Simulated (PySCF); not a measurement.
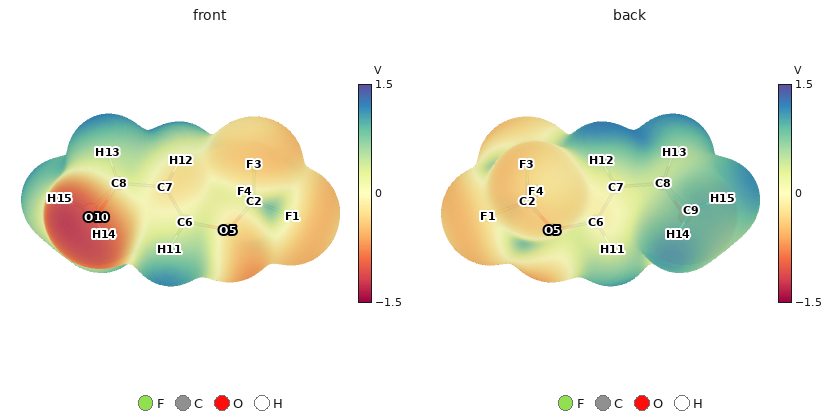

*C5H5F3O2 (SMILES FC(F)(F)O/C=C/[C@H]1CO1). The molecular electrostatic potential painted on the density surface at 0.002 e/bohr³, seen from the front and from behind; the colour scale runs from red (negative) to blue (positive).*

Geometry: GFN2-xTB.

These are results of PySCF, PBE0/pcSseg-1, SCF density, gas phase, non-relativistic, not measurements.

```csv
atom,x (Å),y (Å),z (Å)
F,3.7885,-0.3009,-1.1366
C,2.6134,0.0376,-0.6227
F,2.8292,0.3638,0.6630
F,2.2400,1.1815,-1.2241
O,1.7637,-0.9595,-0.7931
C,0.4527,-0.8250,-0.3481
C,-0.0902,0.2073,0.2741
C,-1.5180,0.1991,0.6702
C,-2.5859,0.1828,-0.3428
O,-2.2757,-0.9448,0.4179
H,-0.0937,-1.7260,-0.5808
H,0.4501,1.1059,0.5286
H,-1.7293,0.6965,1.6139
H,-2.3129,0.1336,-1.3905
H,-3.5364,0.6560,-0.1241
```

Q: Where is the surface potential most negative and most positive?

A: The most negative region (about −1.2 V, or −28 kcal/mol for a unit charge) lies over O10, the most positive (about +1.2 V, or +28 kcal/mol for a unit charge) over C7, C8, H12 and H13. O10 is a likely acceptor of a hydrogen bond.

Q: How polar is the molecule by this calculation?

A: Its dipole moment is 2.43 D.

A run of the PBE0/pcSseg-1 NMR shielding calculation behind this (15 atoms in its input) took 59 s of wall time on one thread of Intel Xeon at 2.7 GHz, with a peak memory of 0.84 GiB. The host was shared, so the time is rough.
